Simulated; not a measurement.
# The MXene Mo₃C₂O₂ as photoemission might map it

The MXene sheet Mo₃C₂O₂, relaxed in the plane (a = 3.039 Å in the plane). On the left, the states along lines of the zone; on the right, cuts at fixed wave vector, each scaled to its own maximum. Computed with PBEsol (a plane-wave cutoff of 420 eV and 18 × 18 × 1 k-points). Zero is the Fermi level.

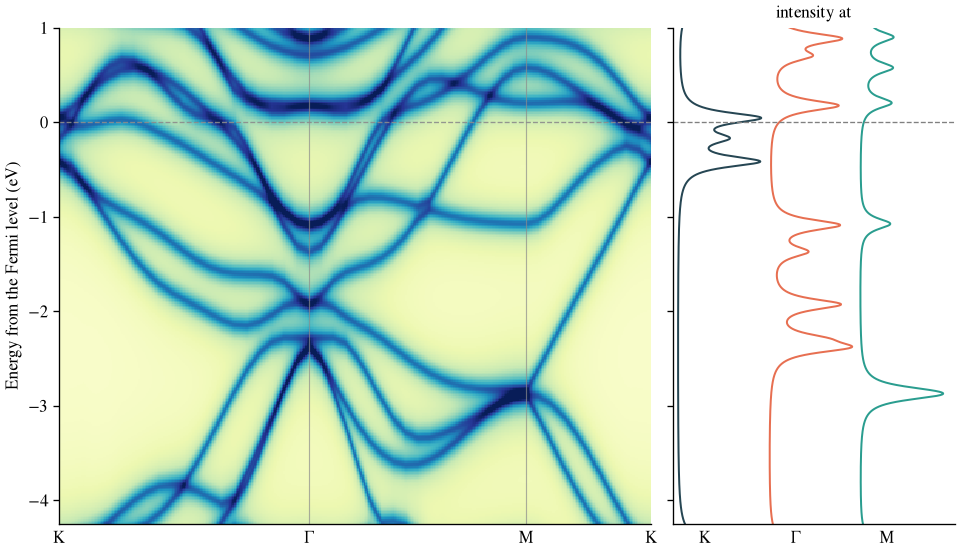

## Exercises

1. At which energies does the curve at Γ peak, counting down from zero?
2. Is this a metal or does it have a gap?

## Answers

1. At −1.09 and −1.37 eV (and deeper ones).
2. Bands cross the Fermi level on this path, so the sheet is a metal in this calculation.

For this picture levels are drawn 140 meV wide (full width at half height), and joined by number between the computed points, so a crossing can look like a narrow gap; dark means much weight. Intensities here are pure spectral weight; light polarisation and matrix elements would change them. Photoemission itself sees only the part below zero. The run ended without moments. A functional of this kind can miss a magnetic order and the gap that comes with it. Spin–orbit coupling is left out.

The run (SCF, states at listed k-points, fields at the nuclei and DOS, PBEsol, spin-polarised, Mo3C2O2, 7 atoms, k-mesh 18×18×1, cutoff 420 eV) took 11 s on 8 threads of Arm Neoverse V2, shared host.
